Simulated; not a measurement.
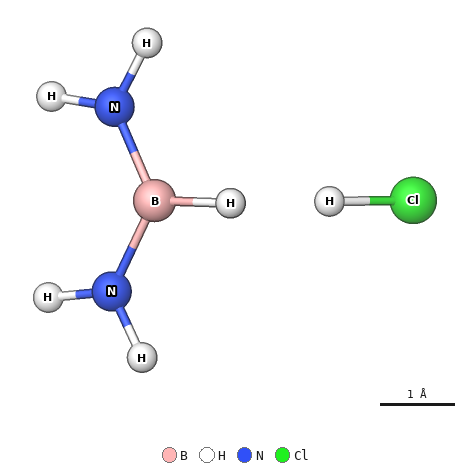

Figure 1. The structure as given in the input (ball-and-stick view, seen on its broad side).

Nudged elastic band, with input and output: BN$_{2}$H$_{6}$Cl

BN$_{2}$H$_{6}$Cl, computed with RKS BLYP-D4/def2-SVPD.

It belongs to a series of runs on one base structure; here: band between the two ends.

### Input file
```yaml
crystal:
  periodic: [false, false, false]
  atoms:
    - { symbol: B, position_ang: [-0.026783, -0.149203, -0.25443] }
    - { symbol: H, position_ang: [-0.053541, -0.2412, 0.959574] }
    - { symbol: "N", position_ang: [1.240916, -0.0799, -0.887919] }
    - { symbol: H, position_ang: [2.112743, -0.099304, -0.367434] }
    - { symbol: H, position_ang: [1.375357, -0.004356, -1.89443] }
    - { symbol: "N", position_ang: [-1.265104, -0.115939, -0.946197] }
    - { symbol: H, position_ang: [-2.159321, -0.160112, -0.46681] }
    - { symbol: H, position_ang: [-1.354666, -0.043058, -1.957886] }
    - { symbol: Cl, position_ang: [-0.149346, 2.454263, 2.341362] }
    - { symbol: H, position_ang: [-0.106054, 1.33981, 1.643872] }
basis:
  gaussian: { orbitals: def2-SVPD }
hamiltonian:
  xc: blyp
  dispersion: d4
neb:
  order_check: false
  images: 5
  f_tol: 0.05
  max_iterations: 60
  final_atoms:
    - { symbol: B, position_ang: [-0.03902382, 0.74589045, -0.67517779] }
    - { symbol: H, position_ang: [-0.05041141, -0.49292851, 2.49063153] }
    - { symbol: "N", position_ang: [1.23248133, 0.1682433, -0.9096664] }
    - { symbol: H, position_ang: [1.36578953, -0.75271632, -1.32033503] }
    - { symbol: H, position_ang: [2.09703363, 0.6461259, -0.67393484] }
    - { symbol: "N", position_ang: [-1.27730894, 0.12998269, -0.97988399] }
    - { symbol: H, position_ang: [-1.35933843, -0.79388172, -1.39746132] }
    - { symbol: H, position_ang: [-2.16775986, 0.5819836, -0.79487627] }
    - { symbol: Cl, position_ang: [-0.08547182, 2.40931248, 0.07244387] }
    - { symbol: H, position_ang: [-0.10178922, 0.25898912, 2.35796223] }
  initial_path:
    images:
      - { positions_ang: [[-0.026783, -0.149203, -0.25443], [-0.053541, -0.2412, 0.959574], [1.240916, -0.0799, -0.887919], [2.112743, -0.099304, -0.367434], [1.375357, -0.004356, -1.89443], [-1.265104, -0.115939, -0.946197], [-2.159321, -0.160112, -0.46681], [-1.354666, -0.043058, -1.957886], [-0.149346, 2.454263, 2.341362], [-0.106054, 1.33981, 1.643872]] }
      - { positions_ang: [[-0.01805375, -0.09821245, -0.16763269], [-0.03332877, -0.14859681, 1.1549135], [1.27321047, -0.05989316, -0.85041444], [2.00794764, -0.38133696, -0.5815642], [1.51442837, 0.29358648, -1.62140021], [-1.29231294, -0.0791718, -0.88489766], [-2.11266936, -0.37880433, -0.52554864], [-1.43468354, 0.23745529, -1.77424507], [-0.18517114, 2.31988735, 1.77585272], [-0.10516597, 1.19608738, 1.6446387]] }
      - { positions_ang: [[-0.00932451, -0.0472219, -0.08083538], [-0.01311653, -0.05599362, 1.35025301], [1.30550493, -0.03988632, -0.81290988], [1.90315228, -0.66336992, -0.7956944], [1.65349974, 0.59152897, -1.34837042], [-1.31952189, -0.0424046, -0.82359833], [-2.06601772, -0.59749667, -0.58428728], [-1.51470108, 0.51796859, -1.59060414], [-0.22099629, 2.1855117, 1.21034343], [-0.10427794, 1.05236476, 1.64540539]] }
      - { positions_ang: [[-0.00059526, 0.00376865, 0.00596193], [0.0070957, 0.03660957, 1.54559251], [1.3377994, -0.01987947, -0.77540533], [1.79835693, -0.94540288, -1.00982461], [1.79257112, 0.88947145, -1.07534062], [-1.34673083, -0.0056374, -0.76229899], [-2.01936607, -0.816189, -0.64302592], [-1.59471862, 0.79848188, -1.40696321], [-0.25682143, 2.05113606, 0.64483415], [-0.10338991, 0.90864214, 1.64617209]] }
      - { positions_ang: [[-0.01340478, 0.25114258, -0.22108464], [-0.01207333, -0.13990312, 1.86060552], [1.30269337, 0.04282812, -0.82015902], [1.65416779, -0.88117403, -1.11332808], [1.89405862, 0.80835627, -0.94153869], [-1.3235902, 0.0395693, -0.83482733], [-1.79935686, -0.80875324, -0.89450438], [-1.78573237, 0.72631579, -1.20293423], [-0.19970489, 2.1705282, 0.45403739], [-0.10285635, 0.69209113, 1.88343547]] }
      - { positions_ang: [[-0.0262143, 0.49851652, -0.44813122], [-0.03124237, -0.31641581, 2.17561853], [1.26758735, 0.10553571, -0.86491271], [1.50997866, -0.81694517, -1.21683155], [1.99554612, 0.72724109, -0.80773677], [-1.30044957, 0.08477599, -0.90735566], [-1.57934764, -0.80131748, -1.14598285], [-1.97674612, 0.65414969, -0.99890525], [-0.14258836, 2.28992034, 0.26324063], [-0.10232278, 0.47554013, 2.12069885]] }
      - { positions_ang: [[-0.03902382, 0.74589045, -0.67517779], [-0.05041141, -0.49292851, 2.49063153], [1.23248133, 0.1682433, -0.9096664], [1.36578953, -0.75271632, -1.32033503], [2.09703363, 0.6461259, -0.67393484], [-1.27730894, 0.12998269, -0.97988399], [-1.35933843, -0.79388172, -1.39746132], [-2.16775986, 0.5819836, -0.79487627], [-0.08547182, 2.40931248, 0.07244387], [-0.10178922, 0.25898912, 2.35796223]] }
```

Run on 4 threads of Arm Neoverse V2, 24 GiB of memory available, shared host.

Command:
```bash
dft run input.yaml --threads 4 --pin off --max-ram 5120MiB --backend cpu --events-out ev --progress --plain --runs-dir out
```

### The program's output
```
Engine: dft, aarch64-unknown-linux-gnu
Functional definition: BLYP
  parameter beta = 0.0042
  parameter a = 0.04918
  parameter b = 0.132
  parameter c = 0.2533
  parameter d = 0.349
  exchange = b88_x(beta = beta)
  correlation = lyp_c(a = a, b = b, c = c, d = d)
1169 factors; their error is unknown
mean field evaluation 1: about -16257.9575 eV, gradient 8.1e1 eV
mean field evaluation 2: about -16184.9026 eV, gradient 1.6e2 eV
mean field evaluation 4: about -16271.2439 eV, gradient 1.2e1 eV
mean field evaluation 8: about -16271.5761 eV, gradient 1.6e-1 eV
mean field evaluation 16: about -16271.5318 eV, gradient 1.2e-3 eV
mean field -16271.53179607 eV, -597.9677642653 hartree, gradient 6.5e-5 eV, S^2 0.000000; 0 other end points of the search recorded, 0 dependent functions left out
the calculation of the forces begins
reference -16271.53217372 eV, -597.9677781434 hartree; 21, 21 occupied and 114, 114 virtual orbitals, 1169 factors
1169 factors; their error is unknown
mean field evaluation 32: about -16271.9452 eV, gradient 7.0e-2 eV
mean field -16271.94523807 eV, -597.9829579784 hartree, gradient 6.9e-5 eV, S^2 0.000000; 0 other end points of the search recorded, 0 dependent functions left out
[... from here on the field's lines of each further geometry are left out, up to the last ...]
NEB iter   1: max|band force component| = 1.346e1 eV/Å  barrier→ = 3.9839 eV  barrier← = 4.4737 eV  Δτ_max = 0.2000 Å  (213 SCF iters)
NEB iter   2: max|band force component| = 3.312e0 eV/Å  barrier→ = 2.3371 eV  barrier← = 2.8268 eV  Δτ_max = 0.2000 Å  (181 SCF iters)
NEB iter   3: max|band force component| = 1.534e0 eV/Å  barrier→ = 1.8445 eV  barrier← = 2.3342 eV  Δτ_max = 0.1977 Å  (173 SCF iters)
NEB iter   4: max|band force component| = 8.176e-1 eV/Å  barrier→ = 1.6655 eV  barrier← = 2.1553 eV  Δτ_max = 0.2000 Å  (176 SCF iters)
NEB iter   5: max|band force component| = 1.962e0 eV/Å  barrier→ = 1.4945 eV  barrier← = 1.9842 eV  Δτ_max = 0.1012 Å  (176 SCF iters)
NEB iter   6: max|band force component| = 7.317e-1 eV/Å  barrier→ = 1.4082 eV  barrier← = 1.8979 eV  Δτ_max = 0.2000 Å  (156 SCF iters)
NEB iter   7: max|band force component| = 9.318e-1 eV/Å  barrier→ = 1.3165 eV  barrier← = 1.8063 eV  Δτ_max = 0.1006 Å  (165 SCF iters)
NEB iter   8: max|band force component| = 8.247e-1 eV/Å  barrier→ = 1.2363 eV  barrier← = 1.7261 eV  Δτ_max = 0.1001 Å  (159 SCF iters)
NEB iter   9: max|band force component| = 6.745e-1 eV/Å  barrier→ = 1.1595 eV  barrier← = 1.6492 eV  Δτ_max = 0.0999 Å  (157 SCF iters)
NEB iter  10: max|band force component| = 5.795e-1 eV/Å  barrier→ = 1.0618 eV  barrier← = 1.5515 eV  Δτ_max = 0.1005 Å  (160 SCF iters)
NEB iter  11: max|band force component| = 6.425e-1 eV/Å  barrier→ = 0.9133 eV  barrier← = 1.4031 eV  Δτ_max = 0.0997 Å  (161 SCF iters)
NEB iter  12: max|band force component| = 9.021e-1 eV/Å  barrier→ = 0.7147 eV  barrier← = 1.2045 eV  Δτ_max = 0.0996 Å  (167 SCF iters)
NEB iter  13: max|band force component| = 8.772e-1 eV/Å  barrier→ = 0.5410 eV  barrier← = 1.0307 eV  Δτ_max = 0.0996 Å  (157 SCF iters)
NEB iter  14: max|band force component| = 9.028e-1 eV/Å  barrier→ = 0.4770 eV  barrier← = 0.9667 eV  Δτ_max = 0.0502 Å  (159 SCF iters)
NEB iter  15: max|band force component| = 7.424e-1 eV/Å  barrier→ = 0.4543 eV  barrier← = 0.9440 eV  Δτ_max = 0.0501 Å  (153 SCF iters)
NEB iter  16: max|band force component| = 5.660e-1 eV/Å  barrier→ = 0.4589 eV  barrier← = 0.9486 eV  Δτ_max = 0.1002 Å  (157 SCF iters)
NEB iter  17: max|band force component| = 6.106e-1 eV/Å  barrier→ = 0.4364 eV  barrier← = 0.9262 eV  Δτ_max = 0.1002 Å  (159 SCF iters)
NEB iter  18: max|band force component| = 5.743e-1 eV/Å  barrier→ = 0.4432 eV  barrier← = 0.9330 eV  Δτ_max = 0.1000 Å  (157 SCF iters)
NEB iter  19: max|band force component| = 4.091e-1 eV/Å  barrier→ = 0.4500 eV  barrier← = 0.9397 eV  CI = image 1  Δτ_max = 0.1000 Å  (158 SCF iters)
NEB iter  20: max|band force component| = 4.545e-1 eV/Å  barrier→ = 0.5329 eV  barrier← = 1.0226 eV  CI = image 1  Δτ_max = 0.1003 Å  (160 SCF iters)
NEB iter  21: max|band force component| = 4.176e-1 eV/Å  barrier→ = 0.5937 eV  barrier← = 1.0835 eV  CI = image 1  Δτ_max = 0.1000 Å  (157 SCF iters)
NEB iter  22: max|band force component| = 1.019e0 eV/Å  barrier→ = 0.7322 eV  barrier← = 1.2219 eV  CI = image 3  Δτ_max = 0.1002 Å  (161 SCF iters)
NEB iter  23: max|band force component| = 1.213e0 eV/Å  barrier→ = 0.6935 eV  barrier← = 1.1832 eV  CI = image 3  Δτ_max = 0.2000 Å  (152 SCF iters)
NEB iter  24: max|band force component| = 1.360e0 eV/Å  barrier→ = 0.8667 eV  barrier← = 1.3565 eV  CI = image 3  Δτ_max = 0.2000 Å  (172 SCF iters)
NEB iter  25: max|band force component| = 1.504e0 eV/Å  barrier→ = 1.1228 eV  barrier← = 1.6125 eV  CI = image 3  Δτ_max = 0.1015 Å  (174 SCF iters)
NEB iter  26: max|band force component| = 9.794e-1 eV/Å  barrier→ = 1.1608 eV  barrier← = 1.6505 eV  CI = image 3  Δτ_max = 0.2000 Å  (154 SCF iters)
NEB iter  27: max|band force component| = 1.200e0 eV/Å  barrier→ = 1.4837 eV  barrier← = 1.9734 eV  CI = image 3  Δτ_max = 0.2000 Å  (169 SCF iters)
NEB iter  28: max|band force component| = 8.299e-1 eV/Å  barrier→ = 1.5208 eV  barrier← = 2.0105 eV  CI = image 3  Δτ_max = 0.2000 Å  (163 SCF iters)
NEB iter  29: max|band force component| = 1.382e0 eV/Å  barrier→ = 1.4431 eV  barrier← = 1.9328 eV  CI = image 3  Δτ_max = 0.1002 Å  (168 SCF iters)
NEB iter  30: max|band force component| = 5.578e-1 eV/Å  barrier→ = 1.4087 eV  barrier← = 1.8984 eV  CI = image 3  Δτ_max = 0.2000 Å  (157 SCF iters)
NEB iter  31: max|band force component| = 2.956e-1 eV/Å  barrier→ = 1.3975 eV  barrier← = 1.8872 eV  CI = image 3  Δτ_max = 0.2000 Å  (169 SCF iters)
NEB iter  32: max|band force component| = 3.607e-1 eV/Å  barrier→ = 1.3888 eV  barrier← = 1.8785 eV  CI = image 3  Δτ_max = 0.1008 Å  (164 SCF iters)
NEB iter  33: max|band force component| = 1.958e-1 eV/Å  barrier→ = 1.3867 eV  barrier← = 1.8765 eV  CI = image 3  Δτ_max = 0.0998 Å  (160 SCF iters)
NEB iter  34: max|band force component| = 8.494e-1 eV/Å  barrier→ = 1.3861 eV  barrier← = 1.8758 eV  CI = image 3  Δτ_max = 0.0502 Å  (160 SCF iters)
NEB iter  35: max|band force component| = 7.459e-2 eV/Å  barrier→ = 1.3859 eV  barrier← = 1.8757 eV  CI = image 3  Δτ_max = 0.1013 Å  (156 SCF iters)
NEB iter  36: max|band force component| = 1.793e-1 eV/Å  barrier→ = 1.3858 eV  barrier← = 1.8756 eV  CI = image 3  Δτ_max = 0.0498 Å  (160 SCF iters)
NEB iter  37: max|band force component| = 1.372e-1 eV/Å  barrier→ = 1.3858 eV  barrier← = 1.8755 eV  CI = image 3  Δτ_max = 0.0500 Å  (159 SCF iters)
NEB iter  38: max|band force component| = 9.889e-2 eV/Å  barrier→ = 1.3858 eV  barrier← = 1.8755 eV  CI = image 3  Δτ_max = 0.0500 Å  (157 SCF iters)
NEB iter  39: max|band force component| = 9.995e-2 eV/Å  barrier→ = 1.3857 eV  barrier← = 1.8755 eV  CI = image 3  Δτ_max = 0.0251 Å  (159 SCF iters)
NEB iter  40: max|band force component| = 5.648e-2 eV/Å  barrier→ = 1.3857 eV  barrier← = 1.8755 eV  CI = image 3  Δτ_max = 0.0500 Å  (149 SCF iters)
the calculation of the forces begins
reference -16271.45149164 eV, -597.9648131320 hartree; 21, 21 occupied and 114, 114 virtual orbitals, 1169 factors
1169 factors; their error is unknown
mean field -16270.04398272 eV, -597.9130881329 hartree, gradient 1.3e-5 eV, S^2 0.000000; 1 other end points of the search recorded, 0 dependent functions left out
the calculation of the forces begins
reference -16270.04433138 eV, -597.9131009461 hartree; 21, 21 occupied and 114, 114 virtual orbitals, 1169 factors
NEB iter  41: max|band force component| = 4.999e-2 eV/Å  barrier→ = 1.3857 eV  barrier← = 1.8755 eV  CI = image 3  Δτ_max = 0.0000 Å  (301 SCF iters)
```

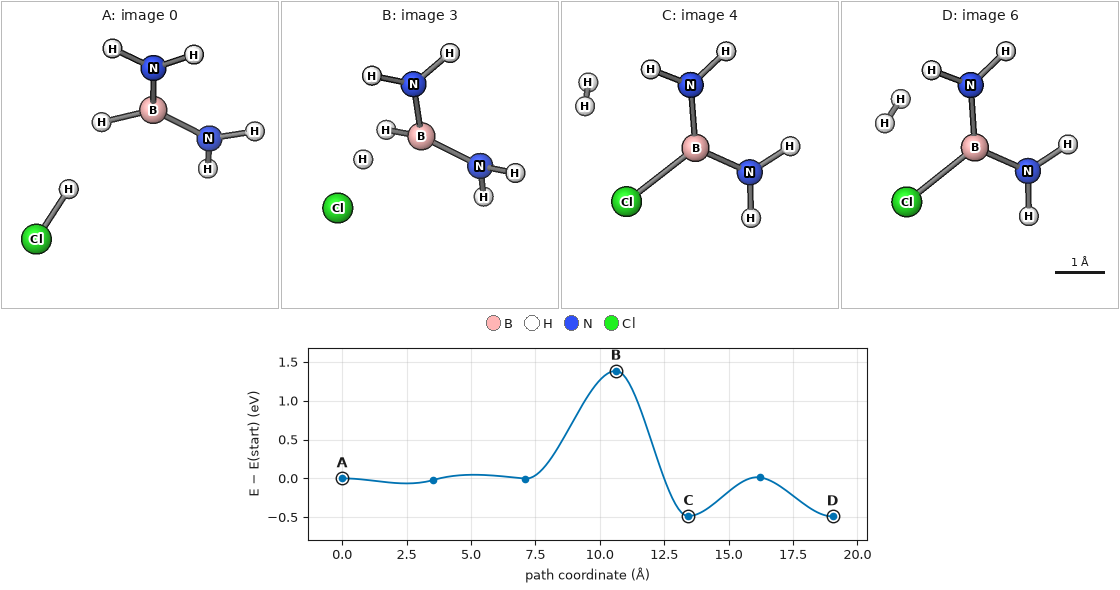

Figure 2. Images of the last band (counted from 0; ball-and-stick, seen at a tilt) above the energy along the path; the line is a cubic interpolation that uses the forces. The highest image is number 3, 1.386 eV above the start and 1.875 eV above the end (the climbing image); the end lies 0.490 eV below the start. A further maximum stands at image 5, 0.012 eV from the start, so the path isn't one elementary step. The path is 19.04 Å long. The band converged in 41 iterations.

```
Total energy: -16270.43413945 eV, -597.9274261285 hartree
Atom 0 at    -0.032565     0.229922    -0.116327 Å, force    -0.000068     0.002059     0.004203 eV/Å
Atom 1 at     0.131457    -0.169543     1.253327 Å, force     0.000287    -0.000556     0.000099 eV/Å
Atom 2 at     1.245037     0.019522    -0.694341 Å, force    -0.000851    -0.000583    -0.002977 eV/Å
Atom 3 at     1.376397     0.169135    -1.693297 Å, force     0.001779    -0.000053     0.000322 eV/Å
Atom 4 at     2.109055     0.101675    -0.164378 Å, force     0.000063     0.000062     0.000012 eV/Å
Atom 5 at    -1.289316    -0.104004    -0.680491 Å, force    -0.001467    -0.001061    -0.002531 eV/Å
Atom 6 at    -2.156080     0.359215    -0.424426 Å, force     0.000450     0.000421     0.000417 eV/Å
Atom 7 at    -1.378066    -0.817848    -1.399042 Å, force    -0.000015    -0.000287     0.000364 eV/Å
Atom 8 at    -0.391337     2.384723     0.785378 Å, force    -0.000159    -0.000287    -0.000296 eV/Å
Atom 9 at    -0.000381     0.728205     1.303300 Å, force    -0.000019     0.000284     0.000387 eV/Å
Dipole moment:     0.178370    -0.752307    -0.338304 e Å
this run last wrote the band of iteration 41 to [file]
```

### The last band as extended XYZ (Å, eV, eV/Å)
```
10
Properties=species:S:1:pos:R:3:forces:R:3 image=0 energy=-16271.81951
B    -0.0268   -0.1492   -0.2544    0.0010  -0.0014  -0.0060
H    -0.0535   -0.2412    0.9596   -0.0005  -0.0023   0.0073
N     1.2409   -0.0799   -0.8879   -0.0033   0.0016   0.0050
H     2.1127   -0.0993   -0.3674    0.0034   0.0004   0.0040
H     1.3754   -0.0044   -1.8944    0.0017  -0.0005  -0.0104
N    -1.2651   -0.1159   -0.9462    0.0023   0.0018   0.0049
H    -2.1593   -0.1601   -0.4668   -0.0034   0.0001   0.0035
H    -1.3547   -0.0431   -1.9579   -0.0014  -0.0006  -0.0104
Cl   -0.1493    2.4543    2.3414   -0.0007   0.0175   0.0091
H    -0.1061    1.3398    1.6439    0.0009  -0.0166  -0.0070
10
Properties=species:S:1:pos:R:3:forces:R:3 image=1 energy=-16271.83950
B    -0.4043   -0.4710   -0.1636    0.0216   0.0011  -0.0020
H    -0.3983   -1.2075    0.7934    0.0474  -0.0290   0.0104
N     0.6148    0.5571   -0.2436    0.0133  -0.0352  -0.0027
H     1.5328    0.3245    0.1341    0.0546  -0.0188   0.0415
H     0.7079    1.1477   -1.0726   -0.0054  -0.0582  -0.0848
N    -1.4076   -0.6382   -1.1440   -0.0010   0.0297   0.0187
H    -2.1274   -1.3522   -1.0620   -0.0053   0.0503   0.0169
H    -1.4584   -0.1161   -2.0172   -0.0226   0.0542   0.0041
Cl    1.6192    2.7486    1.8673   -0.0754   0.0081  -0.0028
H     0.9357    1.9082    1.0779   -0.0271  -0.0022   0.0008
10
Properties=species:S:1:pos:R:3:forces:R:3 image=2 energy=-16271.82153
B    -0.4018    0.1383   -0.3654    0.0187  -0.0120   0.0357
H    -0.8536    0.7940    0.5603    0.0387   0.0115  -0.0042
N     0.9443    0.3451   -0.7624    0.0021  -0.0107  -0.0036
H     1.4004   -0.1753   -1.5098   -0.0104   0.0077  -0.0127
H     1.5632    1.0067   -0.3015   -0.0046   0.0008   0.0106
N    -1.2692   -0.8041   -0.9804    0.0041   0.0191   0.0055
H    -2.2281   -0.9430   -0.6764   -0.0032   0.0004  -0.0048
H    -0.9999   -1.4093   -1.7544   -0.0064   0.0085   0.0094
Cl    1.2097    2.2858    2.3034   -0.0400  -0.0072  -0.0217
H     0.2493    1.6629    1.6564    0.0010  -0.0180  -0.0142
10
Properties=species:S:1:pos:R:3:forces:R:3 image=3 energy=-16270.43379
B    -0.0326    0.2299   -0.1163   -0.0001   0.0021   0.0042
H     0.1315   -0.1695    1.2533    0.0003  -0.0006   0.0001
N     1.2450    0.0195   -0.6943   -0.0009  -0.0006  -0.0030
H     1.3764    0.1691   -1.6933    0.0018  -0.0001   0.0003
H     2.1091    0.1017   -0.1644    0.0001   0.0001   0.0000
N    -1.2893   -0.1040   -0.6805   -0.0015  -0.0011  -0.0025
H    -2.1561    0.3592   -0.4244    0.0004   0.0004   0.0004
H    -1.3781   -0.8178   -1.3990    0.0000  -0.0003   0.0004
Cl   -0.3913    2.3847    0.7854   -0.0002  -0.0003  -0.0003
H    -0.0004    0.7282    1.3033    0.0000   0.0003   0.0004
10
Properties=species:S:1:pos:R:3:forces:R:3 image=4 energy=-16272.30547
B    -0.0228    0.8050   -0.6576   -0.0018  -0.0064   0.0184
H    -0.0999   -0.8435    2.7377   -0.0005   0.0026  -0.0064
N     1.2300    0.4192   -1.1940    0.0003   0.0020  -0.0008
H     1.3624   -0.3987   -1.7842    0.0004   0.0038   0.0014
H     2.0799    0.9473   -1.0196    0.0010  -0.0053   0.0006
N    -1.2409    0.1136   -0.8667    0.0026  -0.0014  -0.0059
H    -2.1186    0.4256   -0.4623   -0.0015   0.0001   0.0030
H    -1.3182   -0.7341   -1.4234   -0.0025  -0.0008  -0.0019
Cl   -0.0707    2.3029    0.3824   -0.0012   0.0011  -0.0010
H    -0.1871   -0.1364    2.4572    0.0032   0.0043  -0.0074
10
Properties=species:S:1:pos:R:3:forces:R:3 image=5 energy=-16271.80777
B     0.2564    0.6502   -0.7109   -0.0279  -0.0445  -0.0411
H    -1.2807   -0.4154    2.8790    0.0001  -0.0066  -0.0054
N     1.3846    0.4780   -1.5212    0.0344  -0.0100   0.0006
H     1.4046   -0.2499   -2.2339   -0.0079  -0.0088   0.0166
H     2.2205    1.0564   -1.4729   -0.0012  -0.0029   0.0244
N    -0.9022   -0.2342   -0.8186    0.0175   0.0443   0.0314
H    -1.0099   -0.8663   -0.0185    0.0323  -0.0697  -0.0493
H    -1.7938    0.2602   -0.9144   -0.0316   0.0491   0.0541
Cl    0.3208    2.0438    0.4866   -0.0155   0.0524  -0.0282
H    -0.9859    0.1782    2.4945   -0.0002  -0.0035  -0.0030
10
Properties=species:S:1:pos:R:3:forces:R:3 image=6 energy=-16272.30924
B    -0.0390    0.7459   -0.6752   -0.0006  -0.0012   0.0035
H    -0.0504   -0.4929    2.4906   -0.0017   0.0135  -0.0015
N     1.2325    0.1682   -0.9097    0.0016   0.0007  -0.0019
H     1.3658   -0.7527   -1.3203   -0.0010   0.0000  -0.0006
H     2.0970    0.6461   -0.6739    0.0007  -0.0001   0.0007
N    -1.2773    0.1300   -0.9799   -0.0005   0.0012  -0.0017
H    -1.3593   -0.7939   -1.3975    0.0004   0.0007   0.0002
H    -2.1678    0.5820   -0.7949   -0.0005  -0.0014   0.0005
Cl   -0.0855    2.4093    0.0724    0.0001   0.0002  -0.0013
H    -0.1018    0.2590    2.3580    0.0014  -0.0135   0.0021
```

### Results in brief

```tsv
quantity	value
outcome	converged
barrier, forward	1.386 eV
barrier, backward	1.875 eV
wall time	3.8 min (CPU time 14 min)
peak memory	0.17 GiB
```

### Notes

The order of the saddle point was not checked.
